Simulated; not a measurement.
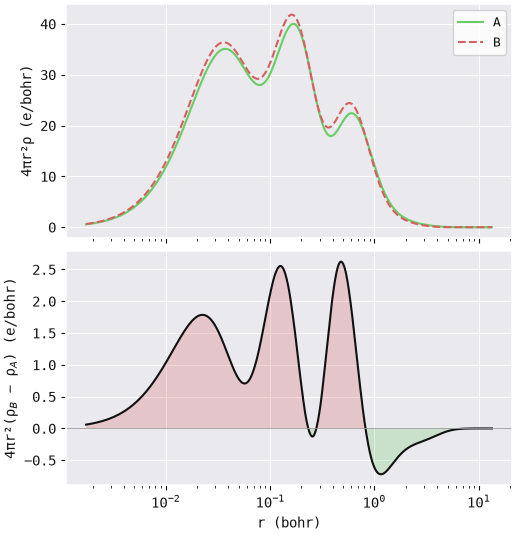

Two nuclei with the same 29 electrons, [Ar] 3d10 4s1 (high spin), were computed: Cu; Zn⁺. Computed with the in-house radial solver: non-relativistic Kohn-Sham, LB94 model potential, spin-polarised, spherical densities, point nucleus.

The plot shows both radial densities and the radial density of run B less that of run A; on the logarithmic r axis, areas aren't charges.

Assign A and B and describe the change of the density.

A is Cu; B is Zn⁺. B holds 1.1 electrons more than A where the difference is positive (most at r = 0.48 bohr) and 1.1 electrons fewer where it is negative (most at r = 1.2 bohr), with no net change. The larger nuclear charge draws every shell in.

Cost: of two timed runs behind this, the shorter took 5 s of wall time and the longer 8.8 s, on one thread (processor not recorded).
